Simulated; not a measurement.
# Geometry relaxation, with input and output: C₉O (part 1 of 2)

System: C₉O (slab, 10 atoms in the cell).
Method: DFT PBE+D3(BJ), scalar-relativistic, plane waves, PAW.

The run did not end well. The input holds or restrains some coordinates. Forces given for the steps count only the free coordinates. Figures and captions count atoms from 1; the log counts them from 0 in places.

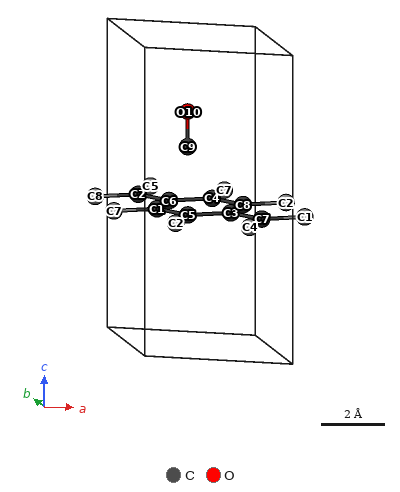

*The starting structure (ball-and-stick view of the cell of the calculation, with the vacuum cut short, seen slightly off an axis; neighbours outside the cell are drawn fainter; atoms are numbered from 1 in the order of the input). An atom can appear more than once, as a periodic image.*

Near neighbours in the periodic cell (some may lie outside the picture): C has 3 C at 1.42 Å; C has 1 O at 1.15 Å; O has 1 C at 1.15 Å.

Input:
```yaml
crystal:
  lattice:
    - [4.9314379218, -1.0e-10, 0.0]
    - [-2.4657189609, 4.2707505175, 0.0]
    - [0.0, 0.0, 16.65]
  atoms:
    - { symbol: C, position: [0.1666666667, 0.3333333333, 0.2402402402] }
    - { symbol: C, position: [0.1666666667, 0.8333333333, 0.2402402402] }
    - { symbol: C, position: [0.6666666667, 0.3333333333, 0.2402402402] }
    - { symbol: C, position: [0.6666666667, 0.8333333333, 0.2402402402] }
    - { symbol: C, position: [0.3333333333, 0.1666666667, 0.2402402402] }
    - { symbol: C, position: [0.3333333333, 0.6666666667, 0.2402402402] }
    - { symbol: C, position: [0.8333333333, 0.1666666667, 0.2402402402] }
    - { symbol: C, position: [0.8333333333, 0.6666666667, 0.2402402402] }
    - { symbol: C, position: [0.4166666667, 0.5, 0.3567567568] }
    - { symbol: O, position: [0.4166666667, 0.5, 0.4258258258] }
basis:
  ecutwfc: 420
kpoints:
  mp_grid: { grid: [6, 6, 1] }
hamiltonian:
  xc: pbe
  dispersion: d3bj
scf:
  occupations: { method: gaussian, width: 0.1 }
output:
  forces: true
  eigenvalues: true
  write_density: true
  write_potential: true
  elf: true
  volumetric_format: npy
relax:
  adjacent_minimum: "off"
  f_tol: 0.025
  max_steps: 16
  constraints: [{ sites: [0, 1, 2, 3, 4, 5, 6, 7] }, { sites: [8, 9], fix: xy }]
efield:
  axis: 3
  dipole_correction: true
  ramp_width: 0.04
```

Hardware: 1 thread of AMD EPYC 7571, 12 GiB of memory available, shared host.

Command:
```bash
dft run input.yaml --threads 1 --pin off --max-ram 3072MiB --backend cpu --events-out ev --progress --plain --runs-dir out
```

The program's output:
```
Engine: dft, x86_64-unknown-linux-gnu
Pseudopotentials: kind: paw
Pseudopotential: C, paw, valence charge 4, recommended cutoff 420 eV (normal), C.paw
Pseudopotential: O, paw, valence charge 6, recommended cutoff 420 eV (normal), O.paw
Functional definition: PBE
  parameter kappa = 0.804
  parameter beta = 0.06672455060314922
  exchange = pbe_x(kappa = kappa, mu = beta*pi^2/3)
  correlation = pbe_c(beta = beta)
Crystal: 10 atoms, lattice volume = 350.665 Å³
Basis set: ecut = 420 eV, 6877 PW (Γ), exchange–correlation on 72×72×240 points (8 copies of the dense FFT grid, shifted against one another)
Bands: 31, of which v1, the nominal top of the filled ones, is band 21 counted from 1 (20 counted from 0)
Symmetry: 2 space group operations
Space group: Cm (ITA 8), of the structure as read, at distance tolerance 7.1e-5 Å
k-points: 13 of 36 (time reversal used)
Non-local potential: C, projectors of the file, l = 0: 2, l = 1: 2, l = 2: 1
Non-local potential: O, projectors of the file, l = 0: 2, l = 1: 2, l = 2: 1
PAW form: soft (Blöchl's): semilocal exchange-correlation on the pseudo side does not see the compensation charge
PAW one-centre angular grid: C, 110 points (default); XC on 64 Gauss nodes
PAW one-centre angular grid: O, 110 points (default); XC on 64 Gauss nodes
Initial density: superposition of atomic densities (neutral atoms: chi_scale 0, normalization atom), corrected by the library's trained network
Initial wavefunctions: pseudopotential atomic-orbital guess
Functional: x = pbe(κ = 0.804, μ = 0.2195149727645171), c = pbe(β = 0.06672455060314922)
SCF iter   1: F=—  HF=-2823.425434 eV  |F-HF|=—  |Δ(HF+E_count)|=         —  Δρ=4.40e-3  dr2=9.34e-2  ethr=1.77e-3  p=-0.122 e·Å  D=-6.31e-2 V/Å  ΔV_dip=1.05 eV  dr2_dipole=5.09e-3  V_vac-E_F(+/−)=5.61/4.56 eV  ⟨swp⟩=9.1  Hψ=2321  notcnv=0  defer=14
efield: sawtooth ramp at fractional position 0.8130 (placed from the atoms, in the widest stretch of the axis that holds none; the zero of the levels goes with the place), width 0.0400; the density the first Hamiltonian is built on has a dipole p = -0.122 e·Å; the dipole correction subtracts the counter field D = -6.31e-2 V/Å, which shifts the + side's vacuum level by +1.05 eV against the − side's; the planar-averaged density in the ramp window peaks in size at 6.2e-5 e/Å³
preconditioner: auto → LDOS  [insulator: Δε(μ)=0.185 eV  Ē_g=13.346 eV  σ=0.100 eV  W_gap=0.81  n_scr=52 (ndim 8)  ℏωp=12.5 eV  f_vac=0.687  D(μ)=0.53/eV (n_scr^D=2)  ε∞_Penn≈1.9  β→1.0]
SCF iter   2: F=—  HF=-2823.435416 eV  |F-HF|=—  |Δ(HF+E_count)|=   9.98e-3  Δρ=4.20e-3  dr2=8.72e-2  ethr=2.22e-4  p=-0.160 e·Å  D=-8.28e-2 V/Å  ΔV_dip=1.38 eV  dr2_dipole=1.12e-2  V_vac-E_F(+/−)=5.74/4.37 eV  ⟨swp⟩=2.7  Hψ=936  notcnv=0  defer=45
SCF iter   3: F=—  HF=-2823.417592 eV  |F-HF|=—  |Δ(HF+E_count)|=   1.78e-2  Δρ=2.20e-3  dr2=1.83e-2  ethr=2.08e-4  p=-0.111 e·Å  D=-5.71e-2 V/Å  ΔV_dip=0.95 eV  dr2_dipole=9.96e-4  V_vac-E_F(+/−)=5.52/4.57 eV  ⟨swp⟩=2.4  Hψ=760  notcnv=0  defer=45
SCF iter   4: F=—  HF=-2823.413918 eV  |F-HF|=—  |Δ(HF+E_count)|=   3.67e-3  Δρ=3.63e-4  dr2=7.33e-4  ethr=4.35e-5  p=-0.119 e·Å  D=-6.16e-2 V/Å  ΔV_dip=1.03 eV  dr2_dipole=1.11e-5  V_vac-E_F(+/−)=5.59/4.57 eV  ⟨swp⟩=2.0  Hψ=693  notcnv=0  defer=45
SCF iter   5: F=—  HF=-2823.413838 eV  |F-HF|=—  |Δ(HF+E_count)|=   8.03e-5  Δρ=8.61e-5  dr2=1.47e-5  ethr=1.74e-6  p=-0.120 e·Å  D=-6.19e-2 V/Å  ΔV_dip=1.03 eV  dr2_dipole=1.58e-7  V_vac-E_F(+/−)=5.59/4.56 eV  ⟨swp⟩=2.0  Hψ=564  notcnv=0  defer=45
SCF iter   6: F=-2823.413879 eV  HF=-2823.413876 eV  |F-HF|=3.62e-6  |Δ(HF+E_count)|=   3.78e-5  Δρ=2.09e-5  dr2=8.11e-7  ethr=3.50e-8  p=-0.119 e·Å  D=-6.13e-2 V/Å  ΔV_dip=1.02 eV  dr2_dipole=1.56e-11  V_vac-E_F(+/−)=5.58/4.56 eV  ⟨swp⟩=23.0  Hψ=4361  notcnv=0
SCF 1 converged in 6 iterations: F = -2823.413879 eV  dr2 = 8.11e-7
  greatest PAW one-centre occupation: 0.893 electrons in one spin orbital (limit 2), on the O atom at site 9 (counted from 0), in its partial waves of l = 0
relax step   1: F+E_penalty+E_count = -2823.41387946 eV  Δ(F+E_penalty+E_count) = +0.000e0 eV  max|allowed force component| = 4.591e0 eV/Å  Δτ_max = 0.0000 Å  (6 SCF iters, dr2 threshold 1.56e-5 eV, accepted)
Initial density: handed on by an earlier stage of this run
Initial wavefunctions: those handed on with the density
iter 1 solved again at ethr=7.11e-4 eV; its pass at ethr=3.10e-3 eV (dr2=2.99e-1 eV) is discarded
SCF iter   1: F=—  HF=-2824.128626 eV  |F-HF|=—  |Δ(HF+E_count)|=         —  Δρ=1.84e-2  dr2=3.04e-1  ethr=7.11e-4  p=-0.119 e·Å  D=-6.13e-2 V/Å  ΔV_dip=1.02 eV  dr2_dipole=2.45e-4  V_vac-E_F(+/−)=5.52/4.50 eV  ⟨swp⟩=1.2  Hψ=1827  notcnv=0  defer=35
efield: sawtooth ramp at fractional position 0.8130 (handed on by an earlier solve), width 0.0400; the density the first Hamiltonian is built on has a dipole p = -0.119 e·Å; the dipole correction subtracts the counter field D = -6.13e-2 V/Å, which shifts the + side's vacuum level by +1.02 eV against the − side's; the planar-averaged density in the ramp window peaks in size at 8.0e-7 e/Å³
preconditioner: auto → LDOS  [insulator: Δε(μ)=0.101 eV  Ē_g=13.377 eV  σ=0.100 eV  W_gap=0.52  n_scr=52 (ndim 8)  ℏωp=12.5 eV  f_vac=0.687  D(μ)=0.97/eV (n_scr^D=2)  ε∞_Penn≈1.9  β→1.0]
SCF iter   2: F=—  HF=-2824.165944 eV  |F-HF|=—  |Δ(HF+E_count)|=   3.73e-2  Δρ=1.01e-2  dr2=3.39e-1  ethr=7.11e-4  p=-0.100 e·Å  D=-5.15e-2 V/Å  ΔV_dip=0.86 eV  dr2_dipole=4.93e-3  V_vac-E_F(+/−)=5.34/4.48 eV  ⟨swp⟩=2.0  Hψ=716  notcnv=0  defer=35
SCF iter   3: F=—  HF=-2824.135407 eV  |F-HF|=—  |Δ(HF+E_count)|=   3.05e-2  Δρ=7.22e-3  dr2=1.87e-1  ethr=7.11e-4  p=-0.066 e·Å  D=-3.43e-2 V/Å  ΔV_dip=0.57 eV  dr2_dipole=4.07e-3  V_vac-E_F(+/−)=5.04/4.47 eV  ⟨swp⟩=2.2  Hψ=797  notcnv=0  defer=44
SCF iter   4: F=—  HF=-2824.103307 eV  |F-HF|=—  |Δ(HF+E_count)|=   3.21e-2  Δρ=3.13e-3  dr2=3.41e-2  ethr=4.46e-4  p=-0.079 e·Å  D=-4.08e-2 V/Å  ΔV_dip=0.68 eV  dr2_dipole=6.57e-4  V_vac-E_F(+/−)=5.15/4.47 eV  ⟨swp⟩=2.0  Hψ=505  notcnv=0  defer=48
SCF iter   5: F=—  HF=-2824.096280 eV  |F-HF|=—  |Δ(HF+E_count)|=   7.03e-3  Δρ=7.16e-4  dr2=1.93e-3  ethr=8.13e-5  p=-0.084 e·Å  D=-4.34e-2 V/Å  ΔV_dip=0.72 eV  dr2_dipole=4.79e-5  V_vac-E_F(+/−)=5.19/4.47 eV  ⟨swp⟩=2.0  Hψ=582  notcnv=0  defer=48
SCF iter   6: F=—  HF=-2824.095897 eV  |F-HF|=—  |Δ(HF+E_count)|=   3.83e-4  Δρ=8.40e-5  dr2=2.29e-5  ethr=4.60e-6  p=-0.086 e·Å  D=-4.45e-2 V/Å  ΔV_dip=0.74 eV  dr2_dipole=1.28e-6  V_vac-E_F(+/−)=5.21/4.47 eV  ⟨swp⟩=2.0  Hψ=673  notcnv=0  defer=45
SCF iter   7: F=-2824.095894 eV  HF=-2824.095894 eV  |F-HF|=2.14e-7  |Δ(HF+E_count)|=   3.79e-6  Δρ=1.11e-5  dr2=3.11e-7  ethr=5.45e-8  p=-0.087 e·Å  D=-4.48e-2 V/Å  ΔV_dip=0.75 eV  dr2_dipole=9.18e-11  V_vac-E_F(+/−)=5.21/4.47 eV  ⟨swp⟩=22.9  Hψ=3965  notcnv=0
SCF 2 converged in 7 iterations: F = -2824.095894 eV  dr2 = 3.11e-7
  greatest PAW one-centre occupation: 0.895 electrons in one spin orbital (limit 2), on the O atom at site 9 (counted from 0), in its partial waves of l = 0
relax step   2: F+E_penalty+E_count = -2824.09589377 eV  Δ(F+E_penalty+E_count) = -6.820e-1 eV  max|allowed force component| = 1.916e0 eV/Å  Δτ_max = 0.1970 Å  (7 SCF iters, dr2 threshold 1.00e-4 eV, accepted)
iter 1 solved again at ethr=8.17e-4 eV; its pass at ethr=3.10e-3 eV (dr2=3.43e-1 eV) is discarded
SCF iter   1: F=—  HF=-2824.545975 eV  |F-HF|=—  |Δ(HF+E_count)|=         —  Δρ=1.91e-2  dr2=3.49e-1  ethr=8.17e-4  p=-0.087 e·Å  D=-4.48e-2 V/Å  ΔV_dip=0.75 eV  dr2_dipole=3.60e-6  V_vac-E_F(+/−)=5.15/4.41 eV  ⟨swp⟩=1.0  Hψ=1827  notcnv=0  defer=35
efield: sawtooth ramp at fractional position 0.8130 (handed on by an earlier solve), width 0.0400; the density the first Hamiltonian is built on has a dipole p = -0.087 e·Å; the dipole correction subtracts the counter field D = -4.48e-2 V/Å, which shifts the + side's vacuum level by +0.75 eV against the − side's; the planar-averaged density in the ramp window peaks in size at 7.6e-7 e/Å³
preconditioner: auto → LDOS  [metal: Δε(μ)=0.051 eV  Ē_g=13.279 eV  σ=0.100 eV  W_gap=0.28  n_scr=52 (ndim 8)  ℏωp=12.5 eV  f_vac=0.681  D(μ)=1.18/eV (n_scr^D=4)  β→1.0]
SCF iter   2: F=—  HF=-2824.642732 eV  |F-HF|=—  |Δ(HF+E_count)|=   9.68e-2  Δρ=1.38e-2  dr2=6.70e-1  ethr=8.17e-4  p=-0.091 e·Å  D=-4.71e-2 V/Å  ΔV_dip=0.78 eV  dr2_dipole=1.32e-2  V_vac-E_F(+/−)=5.19/4.41 eV  ⟨swp⟩=2.0  Hψ=699  notcnv=0  defer=35
SCF iter   3: F=—  HF=-2824.547812 eV  |F-HF|=—  |Δ(HF+E_count)|=   9.49e-2  Δρ=7.44e-3  dr2=1.97e-1  ethr=8.17e-4  p=-0.037 e·Å  D=-1.93e-2 V/Å  ΔV_dip=0.32 eV  dr2_dipole=4.36e-3  V_vac-E_F(+/−)=4.71/4.39 eV  ⟨swp⟩=2.2  Hψ=856  notcnv=0  defer=56
SCF iter   4: F=—  HF=-2824.511294 eV  |F-HF|=—  |Δ(HF+E_count)|=   3.65e-2  Δρ=2.61e-3  dr2=2.44e-2  ethr=4.69e-4  p=-0.051 e·Å  D=-2.64e-2 V/Å  ΔV_dip=0.44 eV  dr2_dipole=5.54e-4  V_vac-E_F(+/−)=4.83/4.39 eV  ⟨swp⟩=2.0  Hψ=685  notcnv=0  defer=56
SCF iter   5: F=—  HF=-2824.506572 eV  |F-HF|=—  |Δ(HF+E_count)|=   4.72e-3  Δρ=3.97e-4  dr2=5.76e-4  ethr=5.82e-5  p=-0.058 e·Å  D=-2.99e-2 V/Å  ΔV_dip=0.50 eV  dr2_dipole=1.32e-5  V_vac-E_F(+/−)=4.89/4.39 eV  ⟨swp⟩=2.0  Hψ=638  notcnv=0  defer=54
SCF iter   6: F=—  HF=-2824.506444 eV  |F-HF|=—  |Δ(HF+E_count)|=   1.27e-4  Δρ=3.60e-5  dr2=3.33e-6  ethr=1.37e-6  p=-0.059 e·Å  D=-3.05e-2 V/Å  ΔV_dip=0.51 eV  dr2_dipole=1.45e-7  V_vac-E_F(+/−)=4.90/4.39 eV  ⟨swp⟩=2.0  Hψ=619  notcnv=0  defer=54
SCF iter   7: F=-2824.506445 eV  HF=-2824.506445 eV  |F-HF|=1.52e-7  |Δ(HF+E_count)|=   8.19e-8  Δρ=5.57e-6  dr2=5.49e-8  ethr=7.93e-9  p=-0.059 e·Å  D=-3.06e-2 V/Å  ΔV_dip=0.51 eV  dr2_dipole=1.54e-12  V_vac-E_F(+/−)=4.90/4.39 eV  ⟨swp⟩=20.9  Hψ=3690  notcnv=0
SCF 3 converged in 7 iterations: F = -2824.506445 eV  dr2 = 5.49e-8
  greatest PAW one-centre occupation: 0.896 electrons in one spin orbital (limit 2), on the O atom at site 9 (counted from 0), in its partial waves of l = 0
relax step   3: F+E_penalty+E_count = -2824.50644469 eV  Δ(F+E_penalty+E_count) = -4.106e-1 eV  max|allowed force component| = 8.009e-1 eV/Å  Δτ_max = 0.1950 Å  (7 SCF iters, dr2 threshold 1.00e-4 eV, accepted)
iter 1 solved again at ethr=8.50e-4 eV; its pass at ethr=3.10e-3 eV (dr2=3.57e-1 eV) is discarded
SCF iter   1: F=—  HF=-2824.784680 eV  |F-HF|=—  |Δ(HF+E_count)|=         —  Δρ=1.92e-2  dr2=3.64e-1  ethr=8.50e-4  p=-0.059 e·Å  D=-3.06e-2 V/Å  ΔV_dip=0.51 eV  dr2_dipole=5.61e-5  V_vac-E_F(+/−)=4.86/4.35 eV  ⟨swp⟩=1.3  Hψ=1806  notcnv=0  defer=35
efield: sawtooth ramp at fractional position 0.8130 (handed on by an earlier solve), width 0.0400; the density the first Hamiltonian is built on has a dipole p = -0.059 e·Å; the dipole correction subtracts the counter field D = -3.06e-2 V/Å, which shifts the + side's vacuum level by +0.51 eV against the − side's; the planar-averaged density in the ramp window peaks in size at 7.8e-7 e/Å³
preconditioner: auto → LDOS  [metal: Δε(μ)=0.027 eV  Ē_g=13.187 eV  σ=0.100 eV  W_gap=0.15  n_scr=52 (ndim 8)  ℏωp=12.5 eV  f_vac=0.675  D(μ)=1.23/eV (n_scr^D=4)  β→1.0]
SCF iter   2: F=—  HF=-2824.915868 eV  |F-HF|=—  |Δ(HF+E_count)|=   1.31e-1  Δρ=1.55e-2  dr2=8.62e-1  ethr=8.50e-4  p=-0.078 e·Å  D=-4.04e-2 V/Å  ΔV_dip=0.67 eV  dr2_dipole=1.87e-2  V_vac-E_F(+/−)=5.02/4.35 eV  ⟨swp⟩=2.1  Hψ=691  notcnv=0  defer=35  recentre
SCF iter   3: F=—  HF=-2824.783902 eV  |F-HF|=—  |Δ(HF+E_count)|=   1.32e-1  Δρ=9.46e-3  dr2=2.21e-1  ethr=8.50e-4  p=-0.022 e·Å  D=-1.13e-2 V/Å  ΔV_dip=0.19 eV  dr2_dipole=3.36e-3  V_vac-E_F(+/−)=4.53/4.34 eV  ⟨swp⟩=2.7  Hψ=865  notcnv=0  defer=51
SCF iter   4: F=—  HF=-2824.742697 eV  |F-HF|=—  |Δ(HF+E_count)|=   4.12e-2  Δρ=4.01e-4  dr2=4.80e-4  ethr=5.26e-4  p=-0.033 e·Å  D=-1.71e-2 V/Å  ΔV_dip=0.28 eV  dr2_dipole=2.52e-5  V_vac-E_F(+/−)=4.63/4.34 eV  ⟨swp⟩=2.0  Hψ=780  notcnv=0  defer=50
SCF iter   5: F=—  HF=-2824.742604 eV  |F-HF|=—  |Δ(HF+E_count)|=   9.30e-5  Δρ=1.22e-4  dr2=6.04e-5  ethr=2.38e-7  p=-0.037 e·Å  D=-1.92e-2 V/Å  ΔV_dip=0.32 eV  dr2_dipole=2.45e-6  V_vac-E_F(+/−)=4.66/4.34 eV  ⟨swp⟩=20.7  Hψ=4339  notcnv=0
SCF iter   6: F=-2824.742587 eV  HF=-2824.742592 eV  |F-HF|=5.04e-6  |Δ(HF+E_count)|=   1.17e-5  Δρ=3.98e-5  dr2=6.35e-6  ethr=1.44e-7  p=-0.036 e·Å  D=-1.88e-2 V/Å  ΔV_dip=0.31 eV  dr2_dipole=2.07e-7  V_vac-E_F(+/−)=4.65/4.34 eV  ⟨swp⟩=15.1  Hψ=3354  notcnv=0
SCF 4 converged in 6 iterations: F = -2824.742587 eV  dr2 = 6.35e-6
relax step   4: F+E_penalty+E_count = -2824.74258715 eV  Δ(F+E_penalty+E_count) = -2.361e-1 eV  max|allowed force component| = 5.279e-1 eV/Å  Δτ_max = 0.1948 Å  (6 SCF iters, dr2 threshold 1.00e-4 eV, accepted)
iter 1 solved again at ethr=8.90e-4 eV; its pass at ethr=3.10e-3 eV (dr2=3.74e-1 eV) is discarded
SCF iter   1: F=—  HF=-2824.912342 eV  |F-HF|=—  |Δ(HF+E_count)|=         —  Δρ=1.97e-2  dr2=3.73e-1  ethr=8.90e-4  p=-0.036 e·Å  D=-1.88e-2 V/Å  ΔV_dip=0.31 eV  dr2_dipole=6.26e-5  V_vac-E_F(+/−)=4.62/4.30 eV  ⟨swp⟩=1.3  Hψ=1818  notcnv=0  defer=35
efield: sawtooth ramp at fractional position 0.8130 (handed on by an earlier solve), width 0.0400; the density the first Hamiltonian is built on has a dipole p = -0.036 e·Å; the dipole correction subtracts the counter field D = -1.88e-2 V/Å, which shifts the + side's vacuum level by +0.31 eV against the − side's; the planar-averaged density in the ramp window peaks in size at 7.8e-7 e/Å³
preconditioner: auto → LDOS  [metal: Δε(μ)=0.014 eV  Ē_g=13.128 eV  σ=0.100 eV  W_gap=0.08  n_scr=52 (ndim 8)  ℏωp=12.5 eV  f_vac=0.670  D(μ)=1.25/eV (n_scr^D=4)  β→1.0]
SCF iter   2: F=—  HF=-2825.046452 eV  |F-HF|=—  |Δ(HF+E_count)|=   1.34e-1  Δρ=1.58e-2  dr2=8.72e-1  ethr=8.87e-4  p=-0.055 e·Å  D=-2.83e-2 V/Å  ΔV_dip=0.47 eV  dr2_dipole=1.89e-2  V_vac-E_F(+/−)=4.78/4.31 eV  ⟨swp⟩=2.1  Hψ=691  notcnv=0  defer=35  recentre
SCF iter   3: F=—  HF=-2824.922540 eV  |F-HF|=—  |Δ(HF+E_count)|=   1.24e-1  Δρ=1.03e-2  dr2=2.70e-1  ethr=8.87e-4  p=0.008 e·Å  D=4.10e-3 V/Å  ΔV_dip=-0.07 eV  dr2_dipole=4.56e-3  V_vac-E_F(+/−)=4.23/4.30 eV  ⟨swp⟩=3.0  Hψ=892  notcnv=0  defer=48
SCF iter   4: F=—  HF=-2824.870802 eV  |F-HF|=—  |Δ(HF+E_count)|=   5.17e-2  Δρ=4.35e-4  dr2=5.73e-4  ethr=6.43e-4  p=-0.008 e·Å  D=-4.12e-3 V/Å  ΔV_dip=0.07 eV  dr2_dipole=3.23e-5  V_vac-E_F(+/−)=4.37/4.30 eV  ⟨swp⟩=2.0  Hψ=850  notcnv=0  defer=44
SCF iter   5: F=—  HF=-2824.870691 eV  |F-HF|=—  |Δ(HF+E_count)|=   1.11e-4  Δρ=1.59e-4  dr2=1.18e-4  ethr=1.36e-6  p=-0.014 e·Å  D=-7.02e-3 V/Å  ΔV_dip=0.12 eV  dr2_dipole=5.80e-6  V_vac-E_F(+/−)=4.42/4.30 eV  ⟨swp⟩=2.0  Hψ=610  notcnv=0  defer=44
SCF iter   6: F=-2824.870652 eV  HF=-2824.870665 eV  |F-HF|=1.25e-5  |Δ(HF+E_count)|=   2.66e-5  Δρ=5.71e-5  dr2=1.42e-5  ethr=1.16e-7  p=-0.012 e·Å  D=-6.39e-3 V/Å  ΔV_dip=0.11 eV  dr2_dipole=6.26e-7  V_vac-E_F(+/−)=4.41/4.30 eV  ⟨swp⟩=20.1  Hψ=3792  notcnv=0
SCF 5 converged in 6 iterations: F = -2824.870652 eV  dr2 = 1.42e-5
relax step   5: F+E_penalty+E_count = -2824.87065213 eV  Δ(F+E_penalty+E_count) = -1.281e-1 eV  max|allowed force component| = 7.126e-1 eV/Å  Δτ_max = 0.2000 Å  (6 SCF iters, dr2 threshold 4.87e-5 eV, accepted)
iter 1 solved again at ethr=9.13e-4 eV; its pass at ethr=3.10e-3 eV (dr2=3.84e-1 eV) is discarded
```

Cost: the PBE+D3(BJ) relaxation behind this (10 atoms in its input) was stopped at its time limit after 4.6 min of wall time on one thread of AMD EPYC 7571. The machine was shared with other jobs. The program was a development build.
